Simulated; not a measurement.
# CsTl: phonon dispersion

CsTl, cubic, space group Fd3̄m (No. 227); a = 8.890 Å. Frequencies computed with PBE from force constants that density-functional perturbation theory gave on 2 × 2 × 2 wavevectors, at the computed lattice constants. The density of states beside it is slightly smoothed.

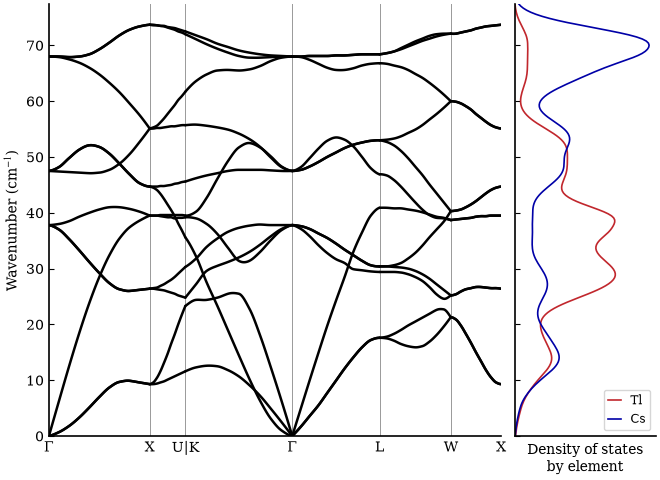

The top of the dispersion is 73.7 cm⁻¹, reached at X. Half of the modes lie below 41.0 cm⁻¹. Along Γ–X, for example, the two lowest branches coincide: they are the transverse acoustic pair, which reaches 9.3 cm⁻¹ at X. At 300 K the thermal energy kT corresponds to 209 cm⁻¹; the harmonic heat capacity then reaches 100 % of the classical 3R per mole of atoms. The zero-point energy comes to 7.9 meV per atom.

The structure was drawn up for calculations; no measured crystal of this kind stands behind it.

Cost of the run (DFPT phonons, PBE, CsTl, 4 atoms, k-mesh 8×8×8, cutoff 420 eV, q-mesh 2×2×2): 2.1 min of wall time on 4 threads of Arm Neoverse V1, shared host.
